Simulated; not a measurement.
# Be2I: what a guessed cell relaxes into

The task: take a trial cell of Be2I to zero force and stress.

Computed with an electronic-structure code (DFT PBE, scalar-relativistic, plane waves, PAW, unless a step's input says otherwise).

### Step 1. The structure to begin with

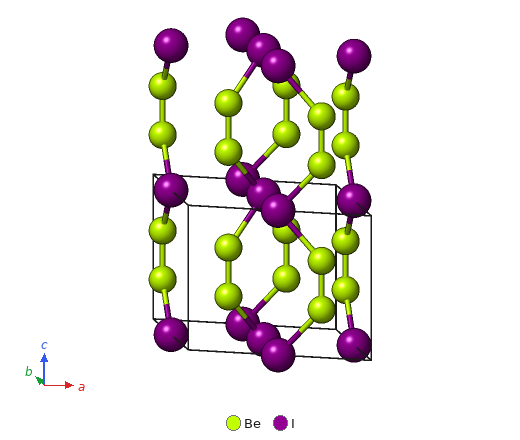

The starting structure, seen slightly off an axis (beryllium green, iodine purple). 1×1×2 cells are drawn. Atoms on the faces are drawn again on the opposite ones.

Coordinates:

```xyz
9
Lattice="6.5024 0.0000 0.0000 -3.2512 5.6313 0.0000 0.0000 0.0000 4.9071" Properties=species:S:1:pos:R:3 pbc="T T T"
Be    4.7373    0.0000    3.2816
Be   -2.3687    4.1026    3.2816
Be    0.8826    1.5286    3.2816
Be    4.7373    0.0000    1.6255
Be   -2.3687    4.1026    1.6255
Be    0.8826    1.5286    1.6255
I     3.1892    0.0000    0.0000
I    -1.5946    2.7619    0.0000
I     1.6566    2.8694    0.0000
```

The cell is invented: random cell by space group and Wyckoff sites (P-62m, No. 189). The dimensions are guesses.

### Step 2. A first look at the guess

Contents of input.yaml:

```yaml
crystal:
  lattice:
    - [6.50241794, 0.0, 0.0]
    - [-3.25120897, 5.63125912, 0.0]
    - [0.0, 0.0, 4.9070627]
  atoms:
    - { symbol: Be, position: [0.72854644, 0.0, 0.66874364] }
    - { symbol: Be, position: [0.0, 0.72854644, 0.66874364] }
    - { symbol: Be, position: [0.27145356, 0.27145356, 0.66874364] }
    - { symbol: Be, position: [0.72854644, 0.0, 0.33125636] }
    - { symbol: Be, position: [0.0, 0.72854644, 0.33125636] }
    - { symbol: Be, position: [0.27145356, 0.27145356, 0.33125636] }
    - { symbol: I, position: [0.49045819, 0.0, 0.0] }
    - { symbol: I, position: [0.0, 0.49045819, 0.0] }
    - { symbol: I, position: [0.50954181, 0.50954181, 0.0] }
basis:
  ecutwfc: 420
kpoints:
  mp_grid: { grid: [3, 3, 4] }
hamiltonian:
  xc: pbe
scf:
  occupations: { method: gaussian, width: 0.1 }
  lower_state_search: "off"
output:
  forces: true
  stress: true
  eigenvalues: true
```

The run is started by

```sh
$ dft run input.yaml --threads 1 --pin off --max-ram 2560MiB --backend cpu --events-out ev --progress --plain --runs-dir out
```

The program printed, cut to the lines that bear on the results:

```text
Warning: RAYON_NUM_THREADS=1 ignored (pool sized by the plan → 1); use --threads N
[...]
Pseudopotentials: kind: paw
Pseudopotential: Be, paw, valence charge 2, recommended cutoff 420 eV (normal), Be.paw
Pseudopotential: I, paw, valence charge 17, recommended cutoff 420 eV (normal), I.paw
Functional definition: PBE
[...]
Crystal: 9 atoms, lattice volume = 179.681 Å³
Basis set: ecut = 420 eV, 3521 PW (Γ), exchange–correlation on 90×90×72 points (8 copies of the dense FFT grid, shifted against one another)
Bands: 41, of which v1, the nominal top of the filled ones, is band 32 counted from 1 (31 counted from 0)
Symmetry: 12 space group operations
Space group: P-62m (ITA 189), of the structure as read, at distance tolerance 5.6e-5 Å
k-points: 9 of 36 (time reversal used)
[...]
SCF iter   1: F=—  HF=-23081.317354 eV  |F-HF|=—  |Δ(HF+E_count)|=         —  Δρ=5.09e-3  dr2=1.30e-1  ethr=1.77e-3  ⟨swp⟩=12.7  Hψ=2123  notcnv=0
[...]
SCF iter   8: F=-23081.286193 eV  HF=-23081.286193 eV  |F-HF|=2.47e-9  |Δ(HF+E_count)|=   1.05e-7  Δρ=1.68e-6  dr2=7.60e-9  ethr=1.59e-10  ⟨swp⟩=12.9  Hψ=1698  notcnv=0
[...]
SCF converged after 8 iterations
Free energy (F): -23081.286193 eV
[...]
E sigma→0 (E₀):  -23081.274610 eV
Entropy (-TS):   -0.023164 eV (-2.574 meV/atom)
Fermi energy:    7.109413 eV
[...]
--- Forces (eV/Å), atoms counted from 1 ---
  atom   1  Be     1.01243254     0.00000000     4.70400592
  atom   2  Be    -0.50621627     0.87679230     4.70400592
  atom   3  Be    -0.50621627    -0.87679230     4.70400592
  atom   4  Be     1.01243254     0.00000000    -4.70400592
  atom   5  Be    -0.50621627     0.87679230    -4.70400592
  atom   6  Be    -0.50621627    -0.87679230    -4.70400592
  atom   7  I     -0.77813812     0.00000000     0.00000000
  atom   8  I      0.38906906    -0.67388738     0.00000000
[...]
--- Stress (GPa, compression-positive) ---
       13.124339      -0.000000       0.000000
        0.000000      13.124339       0.000000
        0.000000       0.000000      27.342345
  P = ⅓ Tr σ = 17.8637 GPa (178.637 kbar)
--- Band table (eV; the first three rows and the last of 9) ---
[...]
```

It took 2 s on 1 thread of AMD EPYC 9R45 (Zen 5), shared host; peak memory 0.43 GiB.

From the probe: pressure 17.9 GPa, largest force 4.81 eV/Å, gap on this mesh none (metal). A cheap, loose relaxation comes first.

### Step 3. Rough relaxation on the coarse mesh

Changes to input.yaml since step 2:

```diff
@@ -28 +28,6 @@
   eigenvalues: true
+relax:
+  adjacent_minimum: "off"
+  f_tol: 0.04
+  max_steps: 70
+  cell: { stress_tol: 0.4 }
```

The run is started by

```sh
$ dft run input.yaml --threads 1 --pin off --max-ram 2560MiB --backend cpu --events-out ev --progress --plain --runs-dir out
```

The program printed:

```text
Warning: RAYON_NUM_THREADS=1 ignored (pool sized by the plan → 1); use --threads N
Engine: dft, x86_64-unknown-linux-gnu
Pseudopotentials: kind: paw
Pseudopotential: Be, paw, valence charge 2, recommended cutoff 420 eV (normal), Be.paw
Pseudopotential: I, paw, valence charge 17, recommended cutoff 420 eV (normal), I.paw
Functional definition: PBE
  parameter kappa = 0.804
  parameter beta = 0.06672455060314922
  exchange = pbe_x(kappa = kappa, mu = beta*pi^2/3)
  correlation = pbe_c(beta = beta)
Crystal: 9 atoms, lattice volume = 179.681 Å³
Basis set: ecut = 420 eV, 3521 PW (Γ), exchange–correlation on 90×90×72 points (8 copies of the dense FFT grid, shifted against one another)
Bands: 41, of which v1, the nominal top of the filled ones, is band 32 counted from 1 (31 counted from 0)
Symmetry: 12 space group operations
Space group: P-62m (ITA 189), of the structure as read, at distance tolerance 5.6e-5 Å
k-points: 9 of 36 (time reversal used)
Non-local potential: Be, projectors of the file, l = 0: 2, l = 1: 2, l = 2: 1
Non-local potential: I, projectors of the file, l = 0: 2, l = 1: 2, l = 2: 2, l = 3: 2
PAW form: soft (Blöchl's): semilocal exchange-correlation on the pseudo side does not see the compensation charge
PAW one-centre angular grid: Be, 110 points (default); XC on 64 Gauss nodes
PAW one-centre angular grid: I, 590 points (default); XC on 64 Gauss nodes
Initial density: superposition of atomic densities (neutral atoms: chi_scale 0, normalization atom), corrected by the library's trained network
Initial wavefunctions: pseudopotential atomic-orbital guess
Functional: x = pbe(κ = 0.804, μ = 0.2195149727645171), c = pbe(β = 0.06672455060314922)
SCF iter   1: F=—  HF=-23081.317352 eV  |F-HF|=—  |Δ(HF+E_count)|=         —  Δρ=5.09e-3  dr2=1.30e-1  ethr=1.77e-3  ⟨swp⟩=12.7  Hψ=2123  notcnv=0
preconditioner: auto → Kerker (q_TF=auto, 2.291 Å⁻¹)  [metal: Δε(μ)=0.084 eV  Ē_g=8.333 eV  σ=0.100 eV  W_gap=0.43  n_scr=32 (ndim 8)  ℏωp=15.9 eV  f_vac=0.006  D(μ)=4.48/eV (n_scr^D=26)]
SCF iter   2: F=—  HF=-23081.300782 eV  |F-HF|=—  |Δ(HF+E_count)|=   1.66e-2  Δρ=3.41e-3  dr2=6.52e-2  ethr=2.06e-4  ⟨swp⟩=1.3  Hψ=447  notcnv=0  defer=2
SCF iter   3: F=—  HF=-23081.286090 eV  |F-HF|=—  |Δ(HF+E_count)|=   1.47e-2  Δρ=8.21e-4  dr2=3.03e-3  ethr=1.04e-4  ⟨swp⟩=2.0  Hψ=507  notcnv=0  defer=2
SCF iter   4: F=—  HF=-23081.286126 eV  |F-HF|=—  |Δ(HF+E_count)|=   3.57e-5  Δρ=3.00e-4  dr2=2.76e-4  ethr=4.82e-6  ⟨swp⟩=2.0  Hψ=480  notcnv=0  defer=2
SCF iter   5: F=—  HF=-23081.286144 eV  |F-HF|=—  |Δ(HF+E_count)|=   1.86e-5  Δρ=7.93e-5  dr2=1.96e-5  ethr=4.37e-7  ⟨swp⟩=3.0  Hψ=696  notcnv=0  defer=2
SCF iter   6: F=—  HF=-23081.286191 eV  |F-HF|=—  |Δ(HF+E_count)|=   4.62e-5  Δρ=2.70e-5  dr2=1.99e-6  ethr=3.12e-8  ⟨swp⟩=2.0  Hψ=506  notcnv=0  defer=12
SCF iter   7: F=—  HF=-23081.286192 eV  |F-HF|=—  |Δ(HF+E_count)|=   1.70e-6  Δρ=6.64e-6  dr2=1.24e-7  ethr=3.15e-9  ⟨swp⟩=2.0  Hψ=465  notcnv=0  defer=12
SCF iter   8: F=-23081.286193 eV  HF=-23081.286193 eV  |F-HF|=2.47e-9  |Δ(HF+E_count)|=   1.05e-7  Δρ=1.68e-6  dr2=7.58e-9  ethr=1.59e-10  ⟨swp⟩=12.9  Hψ=1707  notcnv=0
SCF 1 converged in 8 iterations: F = -23081.286193 eV  dr2 = 7.58e-9
relax step   1: F+E_penalty+E_count = -23081.28619254 eV  Δ(F+E_penalty+E_count) = +0.000e0 eV  max|allowed force component| = 4.704e0 eV/Å  Δτ_max = 0.0000 Å  P = +17.864 GPa  Ω = 179.681 Å³  (8 SCF iters, dr2 threshold 1.00e-7 eV, accepted)
[... from here on, the SCF cycles and remarks between the steps are left out ...]
relax step   2: F+E_penalty+E_count = -23084.53930095 eV  Δ(F+E_penalty+E_count) = -3.253e0 eV  max|allowed force component| = 2.295e0 eV/Å  Δτ_max = 0.1033 Å  P = +7.474 GPa  Ω = 201.331 Å³  energy of the carried Pulay correction = -2.755e-3 eV  (8 SCF iters, dr2 threshold 9.00e-7 eV, accepted)
relax step   3: F+E_penalty+E_count = -23086.68420192 eV  Δ(F+E_penalty+E_count) = -2.145e0 eV  max|allowed force component| = 1.170e0 eV/Å  Δτ_max = 0.1944 Å  P = +2.266 GPa  Ω = 210.621 Å³  energy of the carried Pulay correction = -3.845e-3 eV  (8 SCF iters, dr2 threshold 9.00e-7 eV, accepted)
relax step   4: F+E_penalty+E_count = -23088.26080375 eV  Δ(F+E_penalty+E_count) = -1.577e0 eV  max|allowed force component| = 9.671e-1 eV/Å  Δτ_max = 0.1950 Å  P = -0.085 GPa  Ω = 212.638 Å³  energy of the carried Pulay correction = -4.074e-3 eV  (8 SCF iters, dr2 threshold 9.00e-7 eV, accepted)
relax step   5: F+E_penalty+E_count = -23089.59831576 eV  Δ(F+E_penalty+E_count) = -1.338e0 eV  max|allowed force component| = 1.104e0 eV/Å  Δτ_max = 0.1951 Å  P = +0.649 GPa  Ω = 214.568 Å³  energy of the carried Pulay correction = -4.292e-3 eV  (9 SCF iters, dr2 threshold 9.00e-7 eV, accepted)
relax step   6: F+E_penalty+E_count = -23090.21914190 eV  Δ(F+E_penalty+E_count) = -6.208e-1 eV  max|allowed force component| = 4.128e-1 eV/Å  Δτ_max = 0.1961 Å  P = +1.968 GPa  Ω = 223.009 Å³  energy of the carried Pulay correction = -5.220e-3 eV  (8 SCF iters, dr2 threshold 9.00e-7 eV, accepted)
relax step   7: F+E_penalty+E_count = -23090.54687994 eV  Δ(F+E_penalty+E_count) = -3.277e-1 eV  max|allowed force component| = 2.477e-1 eV/Å  Δτ_max = 0.1474 Å  P = +0.405 GPa  Ω = 248.025 Å³  energy of the carried Pulay correction = -7.758e-3 eV  (9 SCF iters, dr2 threshold 9.00e-7 eV, accepted)
relax step   8: F+E_penalty+E_count = -23090.57375221 eV  Δ(F+E_penalty+E_count) = -2.687e-2 eV  max|allowed force component| = 8.395e-2 eV/Å  Δτ_max = 0.1116 Å  P = -0.445 GPa  Ω = 267.430 Å³  energy of the carried Pulay correction = -9.536e-3 eV  (8 SCF iters, dr2 threshold 9.00e-7 eV, accepted)
relax step   9: F+E_penalty+E_count = -23090.57506922 eV  Δ(F+E_penalty+E_count) = -1.317e-3 eV  max|allowed force component| = 2.403e-1 eV/Å  Δτ_max = 0.0381 Å  P = +0.029 GPa  Ω = 259.047 Å³  energy of the carried Pulay correction = -8.786e-3 eV  (7 SCF iters, dr2 threshold 5.05e-7 eV, accepted)
relax step  10: F+E_penalty+E_count = -23090.58424614 eV  Δ(F+E_penalty+E_count) = -9.177e-3 eV  max|allowed force component| = 4.439e-2 eV/Å  Δτ_max = 0.0205 Å  P = +0.214 GPa  Ω = 259.902 Å³  energy of the carried Pulay correction = -8.864e-3 eV  (7 SCF iters, dr2 threshold 9.00e-7 eV, accepted)
relax step  11: F+E_penalty+E_count = -23090.58496065 eV  Δ(F+E_penalty+E_count) = -7.145e-4 eV  max|allowed force component| = 2.831e-2 eV/Å  Δτ_max = 0.0193 Å  P = -0.154 GPa  Ω = 260.501 Å³  energy of the carried Pulay correction = -8.918e-3 eV  (7 SCF iters, dr2 threshold 1.23e-7 eV, accepted)
relax step  12: F+E_penalty+E_count = -23090.73051345 eV  Δ(F+E_penalty+E_count) = -1.456e-1 eV  max|allowed force component| = 2.955e-2 eV/Å  Δτ_max = 0.0000 Å  P = +0.756 GPa  Ω = 260.501 Å³  stress off target by 1.02e0 GPa  SCF on the basis re-selected at this cell (its energy is not comparable with the rows above)  (9 SCF iters)
relax step  13: F+E_penalty+E_count = -23090.80969509 eV  Δ(F+E_penalty+E_count) = -7.918e-2 eV  max|allowed force component| = 5.333e-3 eV/Å  Δτ_max = 0.0770 Å  P = +0.436 GPa  Ω = 277.211 Å³  energy of the carried Pulay correction = -1.707e-3 eV  (9 SCF iters, dr2 threshold 9.00e-7 eV, accepted)
relax step  14: F+E_penalty+E_count = -23090.85592205 eV  Δ(F+E_penalty+E_count) = -4.623e-2 eV  max|allowed force component| = 1.882e-2 eV/Å  Δτ_max = 0.0797 Å  P = +0.186 GPa  Ω = 297.075 Å³  energy of the carried Pulay correction = -4.418e-3 eV  (9 SCF iters, dr2 threshold 8.89e-7 eV, accepted)
relax step  15: F+E_penalty+E_count = -23090.86702717 eV  Δ(F+E_penalty+E_count) = -1.111e-2 eV  max|allowed force component| = 1.031e-2 eV/Å  Δτ_max = 0.0523 Å  P = +0.082 GPa  Ω = 310.894 Å³  energy of the carried Pulay correction = -6.793e-3 eV  (10 SCF iters, accepted)
relax step  16: F+E_penalty+E_count = -23090.86765839 eV  Δ(F+E_penalty+E_count) = -6.312e-4 eV  max|allowed force component| = 3.807e-3 eV/Å  Δτ_max = 0.0246 Å  P = +0.016 GPa  Ω = 317.936 Å³  energy of the carried Pulay correction = -8.028e-3 eV  (10 SCF iters, accepted)
relax step  17: F+E_penalty+E_count = -23090.87794328 eV  Δ(F+E_penalty+E_count) = -1.028e-2 eV  max|allowed force component| = 2.967e-3 eV/Å  Δτ_max = 0.0000 Å  P = +0.049 GPa  Ω = 317.936 Å³  stress off target by 7.17e-2 GPa  SCF on the basis re-selected at this cell (its energy is not comparable with the rows above)  (8 SCF iters)
basis re-selected at this cell: Δ(F+E_penalty+E_count) = -1.028e-2 eV, ΔP = +0.034 GPa vs the last step (what re-selecting the basis moved, of the pressure what is left beyond the Pulay correction that the steps carried, after the strain that the cell walked since its last selection, with what the two solves' SCF thresholds leave and, on support functions, any second-order correction that the steps lacked; it is no measure of the basis error at this ecutwfc). The dense FFT grid was sized anew with the basis: this SCF ran on 60×60×36 points, the steps before it on 54×54×36, so part of this shift can come from that change (see relax.cell in the input reference). This SCF's stress stands 7.17e-2 GPa from its target on what of the cell is left free (relax.cell.stress_tol is 4.00e-1 GPa) and its largest allowed force component is 2.97e-3 eV/Å (relax.f_tol is 4.00e-2 eV/Å): within both
SCF converged after 8 iterations
Free energy (F): -23090.877943 eV
Harris-Foulkes:  -23090.877943 eV  (|F-HF|=9.42e-10)
Internal energy: -23090.849737 eV  (E = F + TS)
E sigma→0 (E₀):  -23090.863840 eV
Entropy (-TS):   -0.028207 eV (-3.134 meV/atom)
Fermi energy:    2.159335 eV
--- Per-component energies (eV) ---
  E_band       = -1428.258961
  E_kinetic    = 668.703800
  E_local      = -8167.044789  (includes V_loc(G=0)·N_el)
  E_nonlocal   = -240.108916
  E_hartree    = 4032.385117
  E_xc         = -490.648713
  E_vxc        = -494.345192  (∫ρ·V_xc dr)
  E_paw        = -14807.369258  (= ΣΔE_a)
  E_vpaw       = -1260.233059  (= ΣTr[D̂ρ^β])
  E_aug_tail   = -0.000027  (compensation charges beyond the density's cutoff)
  E_ewald      = -4086.766949
  E_smearing   = -0.028207  (= −TS)
  E_closure    = -0.000000  (closes the sum)
  Σ components = -23090.877943   (vs F -23090.877943, Δ=0.00e0)
--- Forces (eV/Å), atoms counted from 1 ---
  atom   1  Be    -0.00261796     0.00000000    -0.00064497
  atom   2  Be     0.00130898    -0.00226722    -0.00064497
  atom   3  Be     0.00130898     0.00226722    -0.00064497
  atom   4  Be    -0.00261796     0.00000000     0.00064497
  atom   5  Be     0.00130898    -0.00226722     0.00064497
  atom   6  Be     0.00130898     0.00226722     0.00064497
  atom   7  I     -0.00296746    -0.00000000    -0.00000000
  atom   8  I      0.00148373    -0.00256990    -0.00000000
  atom   9  I      0.00148373     0.00256990    -0.00000000
  max |Σ_I F_I| component: 6.94e-18 eV/Å
--- Stress (GPa, compression-positive) ---
        0.071698      -0.000000       0.000000
       -0.000000       0.071698       0.000000
        0.000000       0.000000       0.004793
  P = ⅓ Tr σ = 0.0494 GPa (0.494 kbar)
--- Band table (eV; the first three rows and the last of 9) ---
  k-point 0: bands = ["-43.9640", "-43.9640", "-43.9640", "-43.9554", "-43.9554", "-43.9554", "-43.8869", "-43.8869", "-43.8869", "-43.8778", "-43.8778", "-43.8778", "-43.8622", "-43.8622", "-43.8622", "-11.7644", "-11.6612", "-11.6612", "-4.6834", "-2.7980", "-2.7980", "-2.3241", "-2.0353", "-1.8290", "-1.8290", "-1.4414", "-1.1326", "-1.1326", "0.5060", "0.7726", "0.8275", "0.8275", "2.8103", "2.8103", "3.7592", "4.5496", "4.5496", "6.2140", "6.2140", "6.7902", "6.8461"]
[... 3 lines left out ...]
--- Relaxed structure (15 steps of the walk, 15 accepted, 2 SCFs on fresh bases) ---
  F+E_penalty+E_count = -23090.87794328 eV   max|allowed force component| = 2.967e-3 eV/Å   (the final SCF, on the basis selected at the relaxed cell)
  cell:  # Å, volume = 317.9357 Å³
    - [8.566931758206456, 0.0, 0.0]
    - [-4.283465879103228, 7.419180535094475, 0.0]
    - [0.0, 0.0, 5.002164849076747]
  atoms:
    - { symbol: Be, position: [0.8587013832013958, 2.7040164287855633e-18, 0.7103496972709169] }
    - { symbol: Be, position: [-3.3306690738754696e-16, 0.8587013832013951, 0.7103496972709169] }
    - { symbol: Be, position: [0.14129861679860456, 0.14129861679860456, 0.7103496972709169] }
    - { symbol: Be, position: [0.8587013832013958, 2.7040164287855633e-18, 0.2896503027290829] }
    - { symbol: Be, position: [-3.3306690738754696e-16, 0.8587013832013951, 0.2896503027290829] }
    - { symbol: Be, position: [0.14129861679860456, 0.1412986167986046, 0.2896503027290829] }
    - { symbol: I, position: [0.6392326075656933, 2.7040164287855633e-18, -3.0963306782902544e-19] }
    - { symbol: I, position: [-1.1102230246251565e-16, 0.6392326075656931, -3.0963306782902544e-19] }
    - { symbol: I, position: [0.3607673924343069, 0.360767392434307, -3.0963306782902544e-19] }
```

Wall time 49 s (1 thread of AMD EPYC 9R45 (Zen 5), shared host); peak memory 0.56 GiB.

Step by step:

```csv
step,energy from step 1 (eV/cell),largest force component (eV/Å),pressure (GPa),volume (Å³)
1,0.0000,4.7040,17.86,179.68
2,-3.2531,2.2946,7.47,201.33
3,-5.3980,1.1699,2.27,210.62
4,-6.9746,0.9671,-0.09,212.64
5,-8.3121,1.1043,0.65,214.57
6,-8.9329,0.4128,1.97,223.01
7,-9.2607,0.2477,0.40,248.02
8,-9.2876,0.0840,-0.45,267.43
9,-9.2889,0.2403,0.03,259.05
10,-9.2981,0.0444,0.21,259.90
11,-9.2988,0.0283,-0.15,260.50
12,-9.4443,0.0295,0.76,260.50
13,-9.5235,0.0053,0.44,277.21
14,-9.5697,0.0188,0.19,297.07
15,-9.5808,0.0103,0.08,310.89
16,-9.5815,0.0038,0.02,317.94
17,-9.5917,0.0030,0.05,317.94
```

Step 1 is the start. Steps 12, 17 each repeat the geometry before them on a plane-wave basis chosen anew, so the energy can jump there without any move.

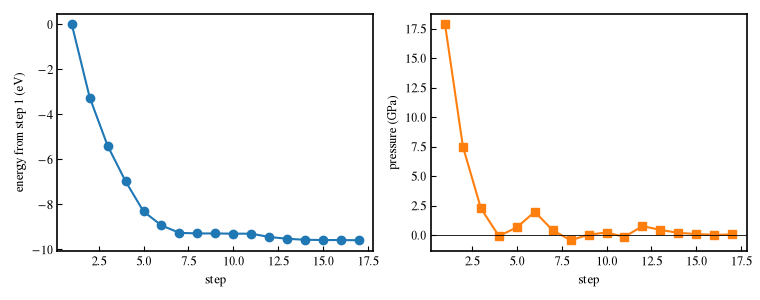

Energy and pressure along the relaxation.

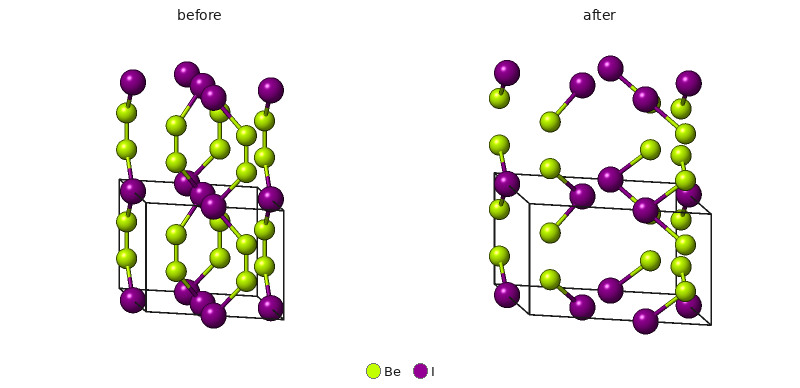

Before and after, at one scale.

|  | before | after | change |
| --- | --- | --- | --- |
| a (Å) | 6.502 | 8.567 | +31.7 % |
| b (Å) | 6.502 | 8.567 | +31.7 % |
| c (Å) | 4.907 | 5.002 | +1.9 % |
| volume (Å³/atom) | 19.96 | 35.33 | +76.9 % |
| shortest distance (Å) | 1.656 | 2.097 | +26.6 % |
| space group (0.01 Å) | P-62m | P-62m | same |

The end holds layers, chains or molecules that no bond joins, and this functional has no dispersion term, so the space between them comes out too large.

Forces and stress were held to the start's 12 operations: a distortion of lower symmetry was not tested.

[end of part 1 of 2]
